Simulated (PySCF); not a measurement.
C$_{6}$H$_{12}$OSi$_{2}$ (SMILES CCC1=C(CC=O)[SiH2][SiH2]1)

The calculation's input:

```
{"job": {"kind": "nmr", "xc": "PBE0", "basis": "pcSseg-1"}, "charge": 0, "multiplicity": 1}
C      2.607155    -0.406410    -0.700267
C      1.120068    -0.575370    -0.985413
C      0.279116     0.372195    -0.196138
C     -1.042825     0.260132     0.046757
C     -1.923551    -0.868628    -0.427865
C     -1.709051    -1.926760     0.605974
O     -1.010868    -2.896512     0.481858
Si    -1.501530     1.760285     1.122018
Si     0.769357     2.008386     0.659022
H      2.923243     0.612821    -0.915199
H      2.816119    -0.617308     0.346198
H      3.194091    -1.087725    -1.312750
H      0.822276    -1.605546    -0.770362
H      0.935172    -0.398851    -2.052311
H     -2.965456    -0.549491    -0.445441
H     -1.616153    -1.226580    -1.411800
H     -2.203985    -1.701299     1.572224
H     -2.552225     2.587371     0.513868
H     -2.006824     1.384653     2.448936
H      1.259848     3.030114    -0.275919
H      1.797104     1.861465     1.696137
```

Run with:

```sh
OMP_NUM_THREADS=1 python probes_run.py task.json out
```

Geometry: GFN2-xTB.

The calculation used PBE0/pcSseg-1, SCF density, gas phase, non-relativistic in PySCF 2.14.0.

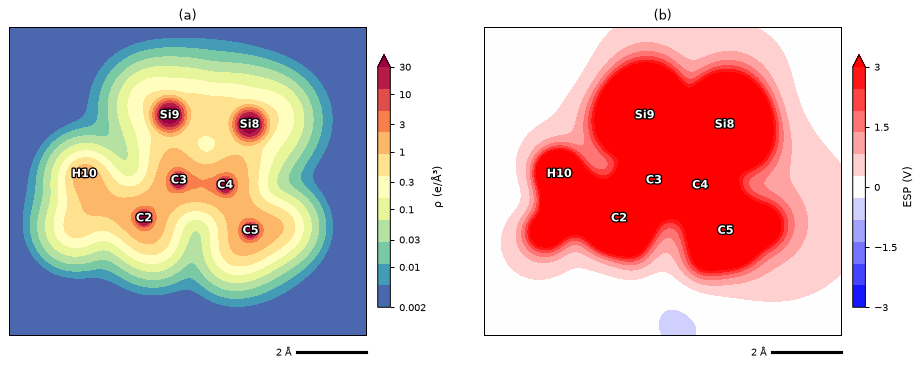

Figure 1. (a) electron density; (b) molecular electrostatic potential on the plane of atoms C3, Si9 and Si8.

Describe what can be read from this map.

- Atoms in the plane: C, Si and H.
- C–C (1.35 Å): ρ at the midpoint is about 2.2 e/Å³.
- C–Si (1.90 Å): the density is about 0.9 e/Å³ at the midpoint.
- Si–Si (2.33 Å): the density is about 0.6 e/Å³ at the midpoint.
- C–C (1.49 Å): ρ at the midpoint is about 1.7 e/Å³.
- In this plane, outside the dense part of the molecule, the potential is most negative (−0.3 V) near H16, which lies off the plane.

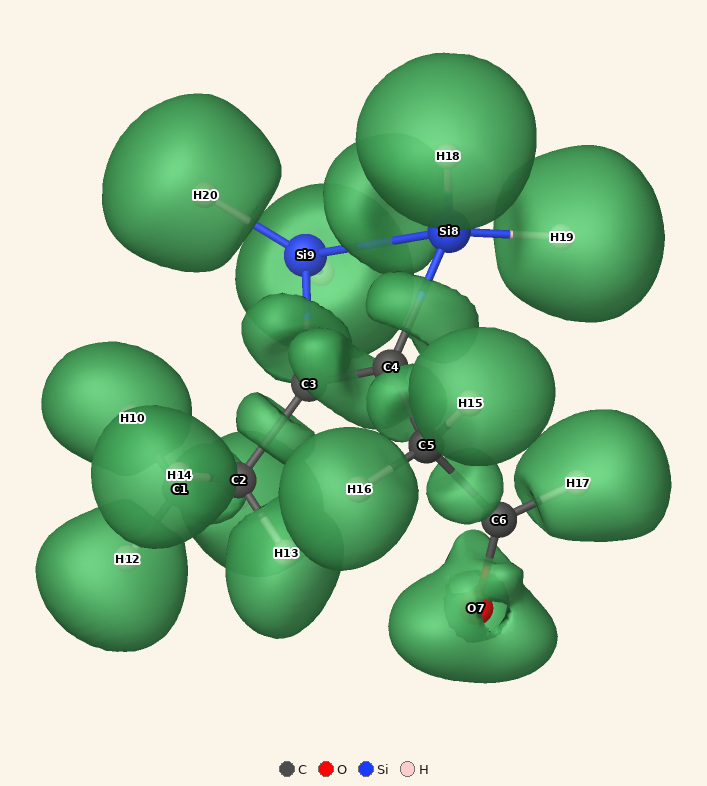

Figure 2. Isosurface of the electron localisation function at 0.75 (green), seen at an oblique angle. Only the valence region is drawn (cores and ρ < 0.01 e/Å³ removed).

Identify the bonds, lone pairs and shells in this picture.

The ELF exceeds this value in five regions between bonded C–C atoms (shared pairs), two regions between bonded C–Si atoms (shared pairs), twelve regions around hydrogen nuclei, one region on O in which the atom's valence shell and bonds are merged and one region on Si in which the atom's valence shell and bonds are merged. Along the contacts the grid gives the following. C–O (1.20 Å): the ELF peaks at about 0.85 between the atoms: a multiple bond. C–C (1.35 Å): the ELF peaks at about 0.90 between the atoms: a covalent bond.

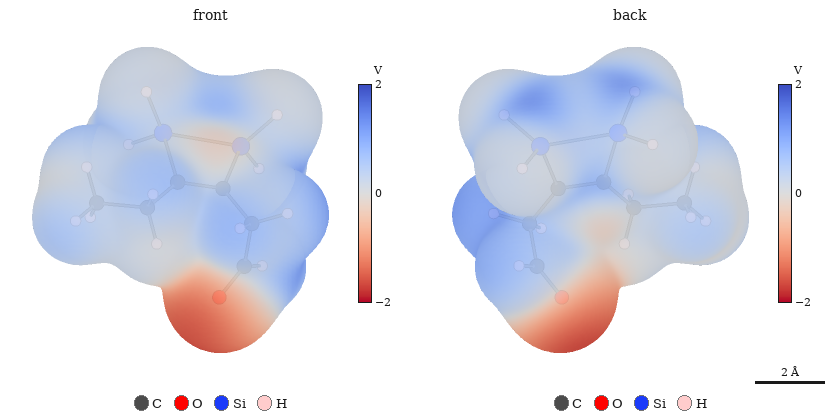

Figure 3. The electrostatic potential painted on the density surface at 0.002 e/bohr³, seen from the front and from behind; red is negative and blue positive.

Describe the electrostatic potential map.

The most negative region (about −1.6 V, or −37 kcal/mol for a unit charge) lies over O7, the most positive (about +1.2 V, or +28 kcal/mol for a unit charge) over Si8 and Si9. O7 is a likely acceptor of a hydrogen bond.

Time and hardware: the PBE0/pcSseg-1 NMR shielding run behind this (21 atoms in its input) took 1.9 min (wall time) on one thread of Arm Neoverse N1, with a peak memory of 1.1 GiB. The host was shared with other jobs.
